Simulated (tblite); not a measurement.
**Molecular dynamics of C₃ClN₃O**

The run: molecular dynamics of C₃ClN₃O, SMILES N#Cc1nc(Cl)no1. Method and program: GFN2-xTB Langevin dynamics, gas phase (tblite 0.8.0).

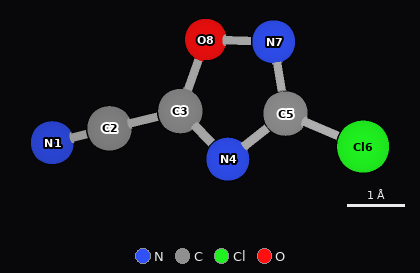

*The input geometry (ball-and-stick view, seen at a tilt; atoms are numbered from 1 in the order of the input).*

Bond lengths as drawn: C–C 1.41 Å, C–Cl 1.67 Å, C–N 1.14 to 1.36 Å, C–O 1.34 Å and N–O 1.34 Å.

**Input file**
```
{"job": {"kind": "md", "xc": "GFN2-xTB", "basis": "xTB", "temperature": 400, "steps": 2000, "every": 50}, "charge": 0, "multiplicity": 1}
N      3.149532    -0.399838     0.080932
C      2.023487    -0.208344     0.043436
C      0.629498     0.020966    -0.001819
N     -0.308942    -0.873125     0.129615
C     -1.442580    -0.132532     0.007442
Cl    -2.972273    -0.793731     0.099431
N     -1.204245     1.143253    -0.188117
O      0.134580     1.252764    -0.195485
```

The first line tells a small driver script what to run in tblite; the rest is the geometry in Å.

Machine: 1 CPU thread, shared host.

Command:
```bash
OMP_NUM_THREADS=1 python <driver script> task.json out
```

**Log**
```
t/fs     T/K      E/eV
    0.0   312.1   -645.37213
   25.0   191.6   -645.14157
   50.0   333.8   -645.11031
   75.0   468.0   -645.23258
  100.0   223.1   -645.25850
  125.0   233.9   -645.17876
  150.0   258.4   -645.16535
  175.0   243.1   -645.18194
  200.0   242.2   -645.25513
  225.0   137.5   -645.19631
  250.0   231.8   -645.14726
  275.0   283.7   -645.27225
  300.0   255.1   -645.17855
  325.0   380.3   -645.07913
  350.0   346.5   -645.17634
  375.0   306.6   -645.03888
  400.0   538.6   -645.23859
  425.0   221.3   -644.95135
  450.0   420.4   -645.10582
  475.0   277.1   -645.06986
  500.0   437.6   -645.10364
  525.0   595.9   -645.15620
  550.0   417.4   -645.02649
  575.0   567.7   -645.17486
  600.0   414.8   -644.83880
  625.0   354.1   -644.77922
  650.0   549.0   -644.86923
  675.0   320.0   -644.92101
  700.0   258.7   -644.96239
  725.0   329.8   -645.07926
  750.0   360.1   -644.98834
  775.0   413.9   -644.93425
  800.0   419.1   -644.99278
  825.0   369.7   -644.75892
  850.0   578.1   -645.09359
  875.0   238.9   -644.71814
  900.0   527.0   -644.95172
  925.0   387.6   -644.66497
  950.0   415.7   -644.86984
  975.0   230.8   -644.65715
 1000.0   328.2   -644.79870
```

**Trajectory as extended XYZ (Å, eV, eV/Å), 25 of the 41 frames kept, from step=0 to step=40**
```
8
Properties=species:S:1:pos:R:3:forces:R:3 step=0 time_fs=0.0 energy=-645.37213 temperature=312.1
N     3.1495   -0.3998    0.0809    0.0025  -0.0003   0.0001
C     2.0235   -0.2083    0.0434   -0.0020  -0.0002  -0.0002
C     0.6295    0.0210   -0.0018   -0.0019  -0.0005   0.0000
N    -0.3089   -0.8731    0.1296    0.0003   0.0013   0.0010
C    -1.4426   -0.1325    0.0074    0.0010   0.0000  -0.0009
Cl   -2.9723   -0.7937    0.0994    0.0007   0.0006  -0.0007
N    -1.2042    1.1433   -0.1881   -0.0006  -0.0013   0.0021
O     0.1346    1.2528   -0.1955    0.0000   0.0004  -0.0015
8
Properties=species:S:1:pos:R:3:forces:R:3 step=2 time_fs=50.0 energy=-645.11031 temperature=333.8
N     3.1560   -0.5274   -0.1489    1.0345  -0.0787  -0.0491
C     2.0519   -0.2649   -0.1338   -1.5602  -0.2302   0.1159
C     0.6504   -0.0417   -0.0909   -1.1318   1.2858   0.3655
N    -0.3513   -0.7723    0.2880   -0.0291  -2.0066  -0.1119
C    -1.5029   -0.0482    0.1361    2.3994   1.0931  -0.1900
Cl   -2.9843   -0.7713    0.2582   -0.1965   0.2528   0.1877
N    -1.1573    1.2047   -0.1956   -0.9209  -0.7419  -0.3179
O     0.1592    1.1995   -0.3748    0.4046   0.4257  -0.0003
8
Properties=species:S:1:pos:R:3:forces:R:3 step=3 time_fs=75.0 energy=-645.23258 temperature=468.0
N     3.0931   -0.5816   -0.4078    0.0662  -0.1300  -0.2033
C     1.9815   -0.3499   -0.2807    0.4862   0.2091   0.6174
C     0.6457   -0.0059   -0.0288   -0.5996   0.2347  -0.4369
N    -0.2991   -0.7872    0.3674   -0.9742  -0.8295   0.4423
C    -1.4633   -0.0569    0.1844    1.9883  -0.0733  -0.5517
Cl   -2.9545   -0.6753    0.4261   -0.7281  -0.2292   0.2437
N    -1.1801    1.1079   -0.3480   -0.4693   0.4716   0.4768
O     0.1495    1.1768   -0.4282    0.2304   0.3465  -0.5884
8
Properties=species:S:1:pos:R:3:forces:R:3 step=5 time_fs=125.0 energy=-645.17876 temperature=233.9
N     3.0362   -0.7644   -0.5439   -1.6353   1.1161   0.8155
C     2.0200   -0.3039   -0.2249    0.8787  -1.2788  -0.8167
C     0.6214   -0.0129   -0.0767    1.3060   0.3577   0.1280
N    -0.2774   -0.7934    0.4398   -1.0145   0.8011  -0.8806
C    -1.4243   -0.0788    0.1395    0.2605   0.8789   0.2927
Cl   -2.9457   -0.5894    0.5598   -0.1671  -0.1742   0.0419
N    -1.2123    1.1143   -0.4252    0.9943  -1.7909   0.4775
O     0.1504    1.1332   -0.5728   -0.6226   0.0902  -0.0582
8
Properties=species:S:1:pos:R:3:forces:R:3 step=7 time_fs=175.0 energy=-645.18194 temperature=243.1
N     3.1306   -0.6469   -0.4036    1.8142  -0.3748  -0.1838
C     2.0392   -0.3649   -0.3722   -3.2461   0.5032   0.4931
C     0.6190   -0.0728   -0.2395    0.5035  -0.2725   0.5248
N    -0.3261   -0.8419    0.2445   -0.2556  -0.5438  -0.4892
C    -1.4813   -0.1154    0.1029    2.3046   1.7226  -0.1475
Cl   -2.9565   -0.5623    0.6649   -0.4404  -0.2520  -0.0193
N    -1.1759    1.1186   -0.3685   -1.1070  -1.1181   0.5766
O     0.1324    1.1275   -0.5469    0.4267   0.3355  -0.7547
8
Properties=species:S:1:pos:R:3:forces:R:3 step=8 time_fs=200.0 energy=-645.25513 temperature=242.2
N     3.0702   -0.6058   -0.3623    2.9047  -0.6249  -0.0873
C     1.9725   -0.3715   -0.3305   -1.6775   0.2739  -0.0615
C     0.6214   -0.0788   -0.2653   -2.1086  -0.9997   0.4202
N    -0.3509   -0.9181    0.1155    0.6645   1.3701  -0.1347
C    -1.4441   -0.0990    0.1188    1.0414   0.6018  -0.4756
Cl   -2.9309   -0.5590    0.6560   -0.4711  -0.2147   0.0379
N    -1.1654    1.1371   -0.2976    0.0577  -0.7281   0.2920
O     0.1618    1.1317   -0.5358   -0.4110   0.3218   0.0089
8
Properties=species:S:1:pos:R:3:forces:R:3 step=10 time_fs=250.0 energy=-645.14726 temperature=231.8
N     3.1347   -0.5698   -0.3761   -0.2544   0.0306  -0.3207
C     2.0107   -0.3597   -0.4595    0.4007  -0.1941   0.5333
C     0.6468   -0.0809   -0.3029   -2.6393  -0.7433   0.5274
N    -0.3341   -0.8812    0.2092    2.3559   0.6730  -0.9406
C    -1.3956   -0.0734    0.1935   -1.6124  -1.0674   0.8704
Cl   -2.9841   -0.5931    0.6504    1.1159   0.3097  -0.1803
N    -1.1642    1.1294   -0.2076    0.3755   1.0707  -1.0859
O     0.1240    1.1245   -0.6045    0.2580  -0.0792   0.5963
8
Properties=species:S:1:pos:R:3:forces:R:3 step=12 time_fs=300.0 energy=-645.17855 temperature=255.1
N     3.0282   -0.5981   -0.4456    0.0350   0.4142   0.0559
C     1.9682   -0.1813   -0.3319    0.1741  -0.9490  -0.1289
C     0.5769    0.0278   -0.2172    1.9099   1.6413  -0.9700
N    -0.3201   -0.8123    0.0613   -0.6004  -2.2532   0.9847
C    -1.4359   -0.0745    0.0768   -1.2780  -0.1598   0.3962
Cl   -2.8433   -0.7744    0.6647   -0.1595   0.2267  -0.2808
N    -1.2479    1.1724   -0.2593    0.0575   0.0928  -0.0422
O     0.0806    1.2370   -0.4732   -0.1386   0.9869  -0.0149
8
Properties=species:S:1:pos:R:3:forces:R:3 step=13 time_fs=325.0 energy=-645.07913 temperature=380.3
N     3.0554   -0.4749   -0.4549   -0.6865   0.0626   0.0728
C     1.9354   -0.2298   -0.3858    1.1073   0.3985  -0.3214
C     0.5677    0.0881   -0.3046    1.9821   2.9248  -0.1653
N    -0.2849   -0.7697   -0.0136   -1.7078  -2.5887   0.3654
C    -1.4477   -0.1046    0.0591   -0.7148   0.9390   0.5437
Cl   -2.8080   -0.9083    0.6654    0.1318   0.4609  -0.4752
N    -1.2949    1.1949   -0.1694    0.0291  -0.5382   0.4178
O     0.0291    1.3818   -0.3598   -0.1412  -1.6589  -0.4378
8
Properties=species:S:1:pos:R:3:forces:R:3 step=15 time_fs=375.0 energy=-645.03888 temperature=306.6
N     3.0699   -0.2456   -0.4981    1.6493  -0.0980  -0.0869
C     1.9599   -0.0277   -0.5449   -0.1312  -0.3912  -0.3290
C     0.5909    0.0779   -0.4283   -2.5026  -0.3240   1.7594
N    -0.2321   -0.8790   -0.0408   -1.0431   0.5760  -0.2513
C    -1.4252   -0.1927    0.2876    2.4012   0.6930  -1.1433
Cl   -2.8721   -0.9114    0.5285   -0.4723  -0.4451   0.3931
N    -1.2653    1.1211    0.1809    1.1509  -1.0341  -0.4719
O     0.0339    1.2713   -0.2612   -1.0522   1.0234   0.1301
8
Properties=species:S:1:pos:R:3:forces:R:3 step=17 time_fs=425.0 energy=-644.95135 temperature=221.3
N     3.0998   -0.0383   -0.8089   -2.1120  -0.3967   1.1889
C     2.0130   -0.1096   -0.3967    1.2836   0.5358  -1.4515
C     0.6096    0.0319   -0.1907   -1.0791  -1.4270   0.5757
N    -0.3737   -0.9042   -0.1796    1.0826   2.5477   0.0153
C    -1.4853   -0.1382    0.0771    1.2655   0.0367   0.4628
Cl   -2.8962   -0.9700    0.4699   -0.0001   0.6213  -0.3416
N    -1.1723    1.1764    0.2191   -2.7466  -1.9008   0.3463
O     0.0954    1.2483    0.0966    2.3062  -0.0172  -0.7958
8
Properties=species:S:1:pos:R:3:forces:R:3 step=18 time_fs=450.0 energy=-645.10582 temperature=420.4
N     3.0737    0.0038   -0.7689   -1.0171  -0.1863   0.0119
C     1.9477   -0.0330   -0.5357    0.6655   0.3158   0.5600
C     0.5759    0.0589   -0.1198    2.9482   1.4983  -1.5740
N    -0.2587   -0.8928   -0.1423   -1.6333  -0.7527   1.0905
C    -1.4092   -0.2444    0.1871   -0.3602   1.9670  -0.6284
Cl   -2.8793   -0.9882    0.4662    0.1782   0.0669  -0.1144
N    -1.2519    1.1106    0.1889   -0.3884  -1.9981   0.7301
O     0.0666    1.3007    0.0324   -0.3928  -0.9109  -0.0757
8
Properties=species:S:1:pos:R:3:forces:R:3 step=20 time_fs=500.0 energy=-645.10364 temperature=437.6
N     2.9982    0.1984   -0.9602    2.9230   0.1300  -0.8983
C     1.9355    0.0303   -0.6436   -2.4613   0.0757   0.8049
C     0.5915    0.0738   -0.2221    0.4986   0.7490  -0.4603
N    -0.2082   -0.8975   -0.0377   -0.3662  -2.6542   0.2209
C    -1.3677   -0.3251    0.3374    0.3008   0.8201  -0.4865
Cl   -2.8481   -0.9857    0.4857   -0.9057  -1.0379   0.3819
N    -1.2757    0.9691    0.3679    0.8928   1.5239  -0.4569
O     0.0061    1.2544   -0.0473   -0.8819   0.3933   0.8943
8
Properties=species:S:1:pos:R:3:forces:R:3 step=22 time_fs=550.0 energy=-645.02649 temperature=417.4
N     3.0073    0.3623   -1.2200   -3.3258  -0.5475   1.0500
C     1.9026    0.1934   -0.8590    3.1989   0.1447  -0.9934
C     0.5828    0.0799   -0.3942   -1.6795   0.5019   0.5741
N    -0.2759   -0.9259   -0.2425    0.7563   1.9591   0.0365
C    -1.4072   -0.2946    0.2339    0.3013  -0.4473   0.3353
Cl   -2.8017   -1.1512    0.8278    1.1882   0.7646  -0.7429
N    -1.2496    1.0042    0.3449   -0.5210   0.1461   0.4366
O    -0.0087    1.3216   -0.0102    0.0815  -2.5217  -0.6961
8
Properties=species:S:1:pos:R:3:forces:R:3 step=23 time_fs=575.0 energy=-645.17486 temperature=567.7
N     2.8575    0.4179   -1.2047    2.2588   0.1325  -0.5100
C     1.7878    0.1506   -0.9670   -1.4664   0.1584  -0.1586
C     0.4436    0.1347   -0.5938   -0.1436  -0.6050   0.8852
N    -0.3016   -0.9007   -0.3164    0.0643   0.0282   0.0322
C    -1.3406   -0.3349    0.3531    0.2311   0.0899  -0.7298
Cl   -2.6452   -1.1372    0.9278   -0.6639  -0.6151   0.3141
N    -1.2352    0.9629    0.4329   -0.4604   0.6214   0.6630
O    -0.0738    1.2766   -0.1164    0.1801   0.1898  -0.4961
8
Properties=species:S:1:pos:R:3:forces:R:3 step=25 time_fs=625.0 energy=-644.77922 temperature=354.1
N     2.8599    0.2845   -1.2412   -0.3088   0.0775   0.0710
C     1.7296    0.3340   -1.0486    2.0398  -0.1523  -1.2187
C     0.3999    0.3307   -0.7331   -2.1939  -1.8767   1.7319
N    -0.2840   -0.7964   -0.3863    0.4343   1.5819  -0.0294
C    -1.2677   -0.3139    0.3956   -1.2855   0.5765   0.1157
Cl   -2.6126   -1.3538    1.0322    2.0628   1.5950  -0.8145
N    -1.2177    1.0420    0.5342   -0.1281  -1.8663  -0.5769
O    -0.1560    1.4116   -0.2100   -0.6207   0.0643   0.7208
8
Properties=species:S:1:pos:R:3:forces:R:3 step=27 time_fs=675.0 energy=-644.92101 temperature=320.0
N     2.7672    0.2440   -1.4211   -0.0701   0.0572  -0.2008
C     1.6895    0.3501   -1.0545    0.3393   0.2029   0.3524
C     0.4067    0.3927   -0.4574    1.5201   0.2672  -0.3336
N    -0.2069   -0.7082   -0.1946    1.2057  -2.0978  -0.5050
C    -1.3428   -0.3646    0.3546   -1.0469   3.9520  -0.2036
Cl   -2.4375   -1.3997    0.9693   -0.7255  -0.5134   0.2290
N    -1.4902    1.0080    0.3300    1.5028  -1.0473   0.8979
O    -0.2109    1.4803   -0.0741   -2.7253  -0.8208  -0.2364
8
Properties=species:S:1:pos:R:3:forces:R:3 step=28 time_fs=700.0 energy=-644.96239 temperature=258.7
N     2.8268    0.3257   -1.4430    1.3830   0.0673  -0.4730
C     1.8177    0.4521   -0.9436   -1.4710   0.0327   0.2614
C     0.5095    0.3987   -0.4313   -1.4212   0.9756   0.1209
N    -0.1435   -0.6892   -0.2019    1.0000  -3.0787  -0.1541
C    -1.3138   -0.3921    0.3043   -1.6476   2.3401   1.3039
Cl   -2.5395   -1.4336    0.9465    1.1369   0.6938  -0.7018
N    -1.4311    0.9815    0.4061   -0.6675  -2.3836  -0.4353
O    -0.3394    1.4303   -0.1302    1.6874   1.3529   0.0780
8
Properties=species:S:1:pos:R:3:forces:R:3 step=30 time_fs=750.0 energy=-644.98834 temperature=360.1
N     2.7304    0.5912   -1.5018   -0.8309  -0.0332   0.0097
C     1.6780    0.4456   -1.0614    1.3703  -0.3413   0.3572
C     0.4841    0.2489   -0.3414   -0.4754   1.9108  -0.4260
N    -0.1460   -0.8215    0.0306    0.3173   1.3880  -0.5427
C    -1.3271   -0.3067    0.4334   -1.1929   0.4812   0.5433
Cl   -2.4784   -1.4864    0.8532    0.0047   0.7941   0.1093
N    -1.4613    1.0309    0.3934    1.8645  -1.6936  -0.6612
O    -0.2278    1.4404   -0.1402   -1.0576  -2.5060   0.6104
8
Properties=species:S:1:pos:R:3:forces:R:3 step=32 time_fs=800.0 energy=-644.99278 temperature=419.1
N     2.6227    0.8395   -1.6318    1.4924   0.3765  -1.2388
C     1.6600    0.5407   -1.1202   -0.1471  -0.2486   1.3578
C     0.5610    0.2957   -0.3002   -1.1608  -2.0924  -0.9361
N    -0.0584   -0.8877   -0.1576    0.8863   0.4045   0.0474
C    -1.2505   -0.5268    0.3354   -0.2152   0.8692   0.2442
Cl   -2.5551   -1.3685    0.9391    0.0622  -0.7602  -0.1983
N    -1.3737    0.7830    0.4069   -0.5621   0.6455   0.7204
O    -0.2179    1.2958    0.0220   -0.3556   0.8056   0.0034
8
Properties=species:S:1:pos:R:3:forces:R:3 step=33 time_fs=825.0 energy=-644.75892 temperature=369.7
N     2.6758    0.8830   -1.7057   -1.2804  -0.3838   1.3145
C     1.7581    0.6005   -1.0590    0.2113  -0.1467  -1.3501
C     0.4832    0.2155   -0.5077    1.0804   1.7651   1.2011
N    -0.0273   -0.9444   -0.2821   -2.8385   1.6084   0.9794
C    -1.2329   -0.5036    0.3649   -0.7610  -0.9374   0.4054
Cl   -2.5934   -1.3565    0.9674    0.8775  -0.4654  -0.4974
N    -1.3552    0.7884    0.5651    0.6720  -1.7938  -0.2948
O    -0.2517    1.2736    0.0814    2.0387   0.3537  -1.7581
8
Properties=species:S:1:pos:R:3:forces:R:3 step=35 time_fs=875.0 energy=-644.71814 temperature=238.9
N     2.6872    0.7044   -1.5337   -2.2963  -0.6387   0.2158
C     1.5841    0.4578   -1.2702    0.4981   0.3915   0.6837
C     0.2713    0.2969   -0.6047    3.3283   0.2268  -0.7003
N    -0.3527   -0.7864   -0.2925    1.0489  -0.6962  -1.9791
C    -1.3568   -0.3655    0.4923    2.5727   1.5995  -0.9328
Cl   -2.3896   -1.4555    0.8949   -3.0506  -2.2071   1.5811
N    -1.2122    0.8997    0.7409   -2.1387   1.6211   1.8629
O    -0.1704    1.3555    0.0828    0.0375  -0.2971  -0.7313
8
Properties=species:S:1:pos:R:3:forces:R:3 step=37 time_fs=925.0 energy=-644.66497 temperature=387.6
N     2.6999    0.5155   -1.7385   -2.1685  -0.0243   1.0393
C     1.6434    0.5126   -1.2613    0.0428   0.4507  -0.4614
C     0.2951    0.4427   -0.6524    2.0938  -0.4352   1.0155
N    -0.2466   -0.7216   -0.4209   -1.6778   1.9720   1.0935
C    -1.2482   -0.2859    0.4762   -1.8396  -5.4730  -0.4784
Cl   -2.4241   -1.5391    0.9889    1.2642   1.4758  -0.4246
N    -1.3119    0.9311    0.8042    0.9659   0.3907  -0.2372
O    -0.2538    1.4119    0.1522    1.3193   1.6432  -1.5467
8
Properties=species:S:1:pos:R:3:forces:R:3 step=38 time_fs=950.0 energy=-644.86984 temperature=415.7
N     2.4760    0.5582   -1.8145    2.2354   0.1088  -1.5954
C     1.5202    0.5451   -1.2236   -1.1709   0.2005   1.3922
C     0.3933    0.4233   -0.4000    0.8292  -0.4794  -2.7887
N    -0.2892   -0.6682   -0.4513    0.1446  -1.1228   0.8755
C    -1.3073   -0.3481    0.4131    0.2849  -3.6090  -1.5043
Cl   -2.3319   -1.5266    0.9624   -0.5465  -0.1344   0.1215
N    -1.2556    0.8473    0.7440   -2.4342   4.0357   2.7549
O    -0.2109    1.4098    0.1865    0.6574   1.0007   0.7443
8
Properties=species:S:1:pos:R:3:forces:R:3 step=40 time_fs=1000.0 energy=-644.79870 temperature=328.2
N     2.4495    0.5376   -1.9783   -1.8176   0.2152   1.5243
C     1.5421    0.5835   -1.2526    2.6722   0.3054  -1.9139
C     0.4097    0.4596   -0.4399    0.7832   1.2831  -0.9869
N    -0.1403   -0.6790   -0.4316   -3.2719  -0.2289   2.3158
C    -1.2777   -0.3348    0.4476    0.6450  -4.4200  -1.0602
Cl   -2.4059   -1.5715    0.9822    1.1515   1.3278  -0.6249
N    -1.2607    0.8445    0.8513    0.1538   2.7368  -0.0384
O    -0.1998    1.4730    0.2011   -0.3162  -1.2193   0.7843
```

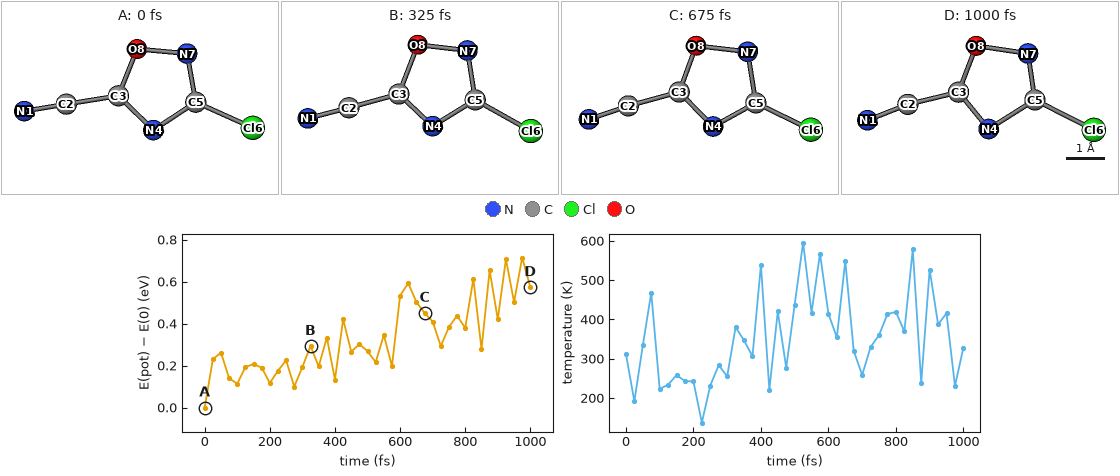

*Frames of the molecular dynamics (ball-and-stick, seen on its broad side) above the curves, on which the letters mark them.*

The trajectory kept here has 41 frames over 1000 fs. The temperature starts at 312 K, ranges from 138 to 596 K and averages 405 K over the second half. The potential energy ends 0.573 eV above its first value. After an unweighted best fit of the last frame on the first, the root-mean-square displacement is 0.12 Å, and N1 has moved furthest (0.20 Å).

**Results in brief**

```tsv
quantity	value
outcome	finished
mean temperature over the second half	405 K
trajectory	41 frames kept, 1000 fs
wall time	39 s
peak memory	0.18 GiB
```
